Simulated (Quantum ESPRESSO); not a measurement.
# Band gap under strain: honeycomb ZnSe monolayer

Runs of a honeycomb ZnSe monolayer, by PBE in Quantum ESPRESSO; each point is a run of its own.

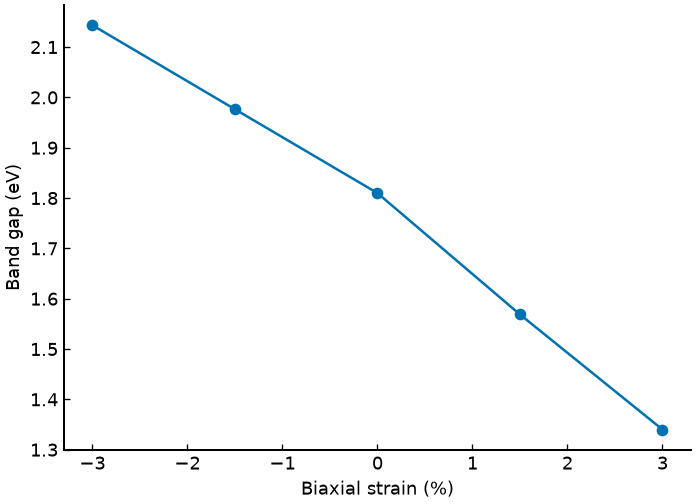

The gap is 1.81 eV in the starting cell, from which the strain counts, 2.14 eV at −3 % and 1.34 eV at +3 %. The gaps are taken between the mesh's k-points, so a finer mesh can make them a little smaller.

| Biaxial strain (%) | Band gap (eV) |
| --- | --- |
| −3 | 2.14 |
| −1.5 | 1.98 |
| 0 | 1.81 |
| 1.5 | 1.57 |
| 3 | 1.34 |

Values given without a source come from calculations.

Cost of the run (Quantum ESPRESSO, whole script of 5 runs, PBE, ZnSe, k-mesh 12×12×1, cutoff 40 Ry): 83 s of wall time on 4 MPI ranks of Arm Neoverse V2, shared host.

[This study's Quantum ESPRESSO runs used version 7.5.]
